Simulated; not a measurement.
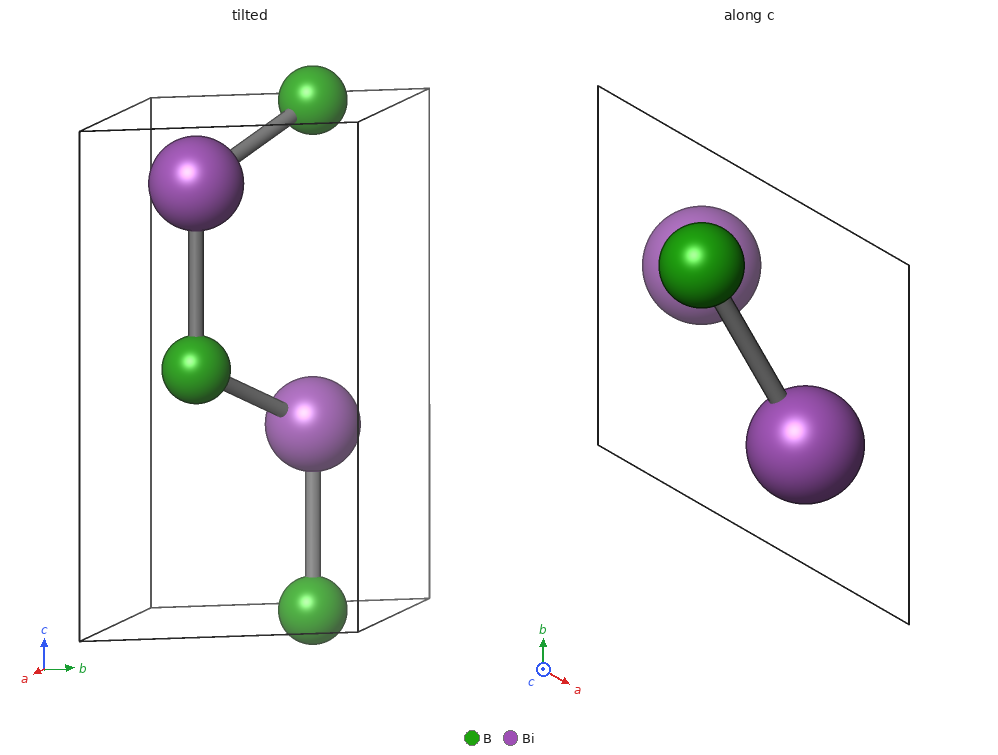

The figure gives a ball-and-stick picture of the atoms, viewed slightly off an axis and along the c axis. One conventional unit cell is framed, with atoms on its boundary repeated.

BiB, space group P6_3mc (No. 186), a = 3.637 Å, b = 3.637 Å, c = 6.461 Å, α = 90.00°, β = 90.00°, γ = 120.00°. Origin of the cell: a structure type filled with these elements by a generator (whether the compound takes this form wasn't checked). The cell was then strained or its atoms displaced on purpose. An electronic-structure calculation with the program was run on it.

This one geometry was computed with an electronic-structure code (DFT, plane waves, PAW) at three levels of theory: r2SCAN, PBE and HSE06. It was relaxed with r2SCAN and then strained.

Question: Which level gives the highest pressure at this volume, and what does that say about its equilibrium volume?

Answer: Highest: PBE (12.5 GPa), which points to the largest equilibrium volume. Lowest, with the smallest volume: HSE06 (9.3 GPa). Levels within 0.5 GPa of each other can't be told apart.

Question: How does the band gap change with the level of theory?

Answer: PBE: a gap of 0.23 eV, direct; r2SCAN: a gap of 0.29 eV, direct; HSE06: a gap of 0.76 eV, indirect.

Question: Collect the results in a table.

Answer:
| level | cutoff (eV) | k-mesh of the run's cell | gap (eV) | pressure (GPa) |
| --- | --- | --- | --- | --- |
| r2SCAN | 500 | 12×12×4 | 0.29 | 11.3 |
| PBE | 420 | 12×12×4 | 0.23 | 12.5 |
| HSE06 | 420 | 6×6×4 | 0.76 | 9.3 |

Gaps are taken on the k-mesh, the band path or extra points of each run.

Wall-clock times with 4 atoms in the input: PBE single point, 3.9 s; r2SCAN single point, 6.7 s; HSE06 single point, 97 s. They ran on 4 threads (processor not recorded). This isn't a like-for-like benchmark. The program was a development build.
